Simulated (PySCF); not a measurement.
C$_{6}$H$_{3}$F$_{3}$: NMR shielding calculation

The run: NMR shielding calculation of C$_{6}$H$_{3}$F$_{3}$, SMILES C#CC(=C)C(F)=C(F)F. Method and program: GIAO PBE0/3-21G NMR shielding, non-relativistic, gas phase (PySCF 2.14.0).

The geometry comes from this level: GFN2-xTB. It belongs to a series of runs on one base structure; here: PBE0/3-21G; conv 1e-07. Figures and captions count atoms from 1; the log counts them from 0 in places.

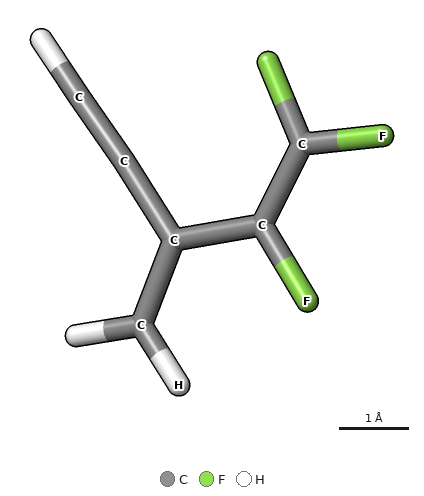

Figure 1. The input geometry (stick view, seen at a tilt).

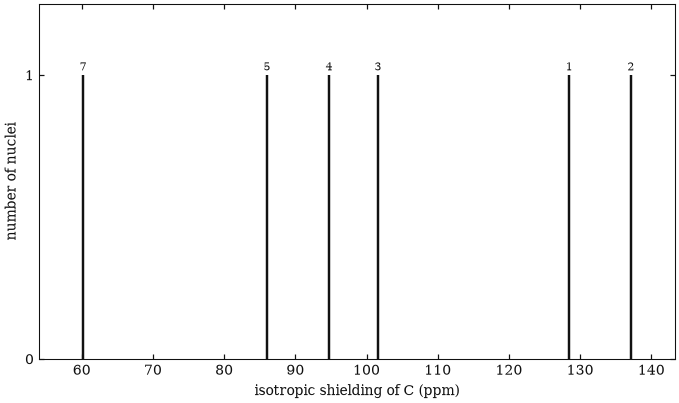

Figure 2. Isotropic shieldings of the carbon nuclei in this fixed geometry, labelled by atom number; shielding grows to the right, so chemical shift grows to the left. The least shielded is C7 (60.2 ppm), the most shielded C2 (137.1 ppm).

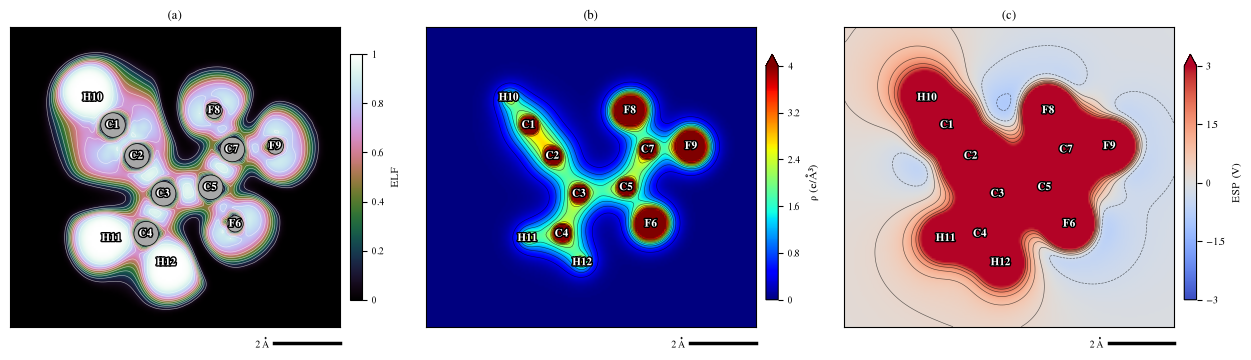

Figure 3. (a) ELF; (b) total electron density; (c) electrostatic potential on the molecular plane. Grey discs, where drawn, cover atomic cores. The section cuts through C, F and H sites. C–C (1.20 Å): ρ is about 2.7 e/Å³ halfway; the ELF peaks at about 0.90 between the atoms; a multiple bond by its length, whose ELF region spreads away from the axis. C–C (1.34 Å): ρ is about 2.2 e/Å³ halfway; the ELF peaks at about 0.95 between the atoms (a double or triple bond).

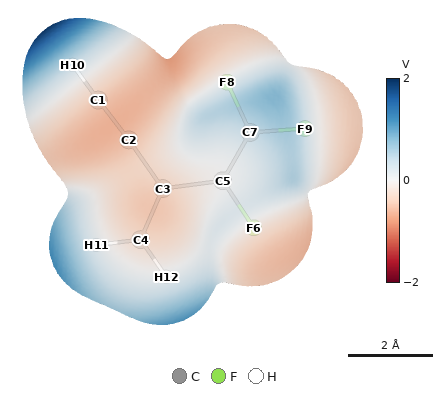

Figure 4. The electrostatic potential painted on the density surface at 0.002 e/bohr³, seen face on; the colour scale runs from red (negative) to blue (positive). Its dipole moment is 1.46 D.

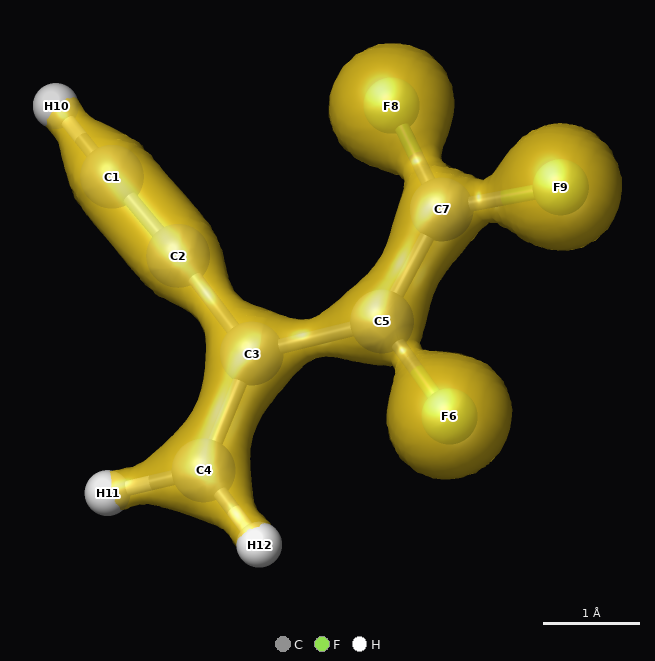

Figure 5. Isosurface of the electron density at 1.5 e/Å³ (yellow), seen at a tilt. At this value the surface is in one piece. On the grid the lowest density along these lines, outside the cores, is 2.7 e/Å³ (C–C, 1.20 Å), 1.8 e/Å³ (C–F, 1.32 Å), 1.9 e/Å³ (C–H, 1.05 Å) and 2.2 e/Å³ (C–C, 1.34 Å).

These pictures come from the run below.

## Input file
```
{"job": {"kind": "nmr", "xc": "PBE0", "basis": "3-21G", "pop": true, "scf": {"conv": 1e-07}}, "charge": 0, "multiplicity": 1}
C     -2.016787     1.359021     0.471102
C     -1.206019     0.508173     0.231217
C     -0.294716    -0.541837    -0.053595
C     -0.713758    -1.804793    -0.205556
C      1.117517    -0.191274    -0.173596
F      1.957596    -1.211527    -0.444630
C      1.669106     1.018581    -0.045419
F      1.011754     2.136535     0.219369
F      2.966147     1.263337    -0.169233
H     -2.708690     2.118839     0.681591
H     -1.755894    -2.053202    -0.115254
H     -0.025058    -2.602538    -0.422022
```

The first line tells a small driver script what to run in PySCF; the rest is the geometry in Å.

Run as:
```bash
OMP_NUM_THREADS=1 python <driver script> task.json out
```

## Log
```
final grid: 118176 points
cycle   1  E = -526.2475072965  dE =  1.456e+00  |g| = 7.894e-01  |ddm| = 4.311e+00
cycle   2  E = -526.0316733174  dE =  2.158e-01  |g| = 1.332e+00  |ddm| = 2.678e+00
cycle   3  E = -526.3834981798  dE = -3.518e-01  |g| = 1.205e-01  |ddm| = 1.643e+00
cycle   4  E = -526.3856262446  dE = -2.128e-03  |g| = 7.938e-02  |ddm| = 2.528e-01
cycle   5  E = -526.3871049346  dE = -1.479e-03  |g| = 1.519e-02  |ddm| = 9.518e-02
cycle   6  E = -526.3871548577  dE = -4.992e-05  |g| = 3.822e-03  |ddm| = 1.925e-02
cycle   7  E = -526.3871573804  dE = -2.523e-06  |g| = 1.997e-03  |ddm| = 5.154e-03
cycle   8  E = -526.3871582496  dE = -8.693e-07  |g| = 7.283e-04  |ddm| = 2.366e-03
cycle   9  E = -526.3871583799  dE = -1.302e-07  |g| = 1.322e-04  |ddm| = 8.426e-04
cycle  10  E = -526.3871583843  dE = -4.473e-09  |g| = 2.661e-05  |ddm| = 1.711e-04
converged SCF energy = -526.3871583843

GIAO shielding tensors (ppm)
atom      isotropic    diamagn.    paramagn.     s11        s22        s33       span
  0 C      128.472     272.708    -144.235     77.179     88.048    220.190    143.011
  1 C      137.122     264.460    -127.338     55.470     59.935    295.962    240.492
  2 C      101.592     247.851    -146.259     15.477    114.617    174.682    159.205
  3 C       94.728     251.363    -156.635     -0.654     93.723    191.116    191.770
  4 C       86.008     245.141    -159.133     59.096     82.195    116.733     57.637
  5 F      393.301     465.242     -71.941    333.790    396.300    449.812    116.021
  6 C       60.195     247.791    -187.596     17.420     73.991     89.174     71.754
  7 F      304.042     476.433    -172.390    301.689    301.990    308.446      6.757
  8 F      300.054     466.014    -165.960    273.686    301.173    325.303     51.618
  9 H       30.087      30.300      -0.213     25.943     26.816     37.500     11.557
 10 H       27.047      29.437      -2.390     23.665     26.063     31.413      7.749
 11 H       26.981      29.921      -2.940     24.163     25.358     31.422      7.259
```

## Results in brief

- outcome: converged
- total energy: −526.387158 hartree
- HOMO: −6.67 eV
- LUMO: −1.23 eV
- dipole moment: 1.46 D
- isotropic shielding, C: 60.2 to 137.1 ppm
- isotropic shielding, F: 300.1 to 393.3 ppm
- isotropic shielding, H: 27.0 to 30.1 ppm
- hardware: 1 CPU thread, shared host
- wall time: 16 s
- peak memory: 0.55 GiB

## Notes

Settings noted for this run: PBE0/3-21G; conv 1e-07.

Hardware: one thread of Intel Xeon Platinum 8259CL. The machine was shared with other jobs.
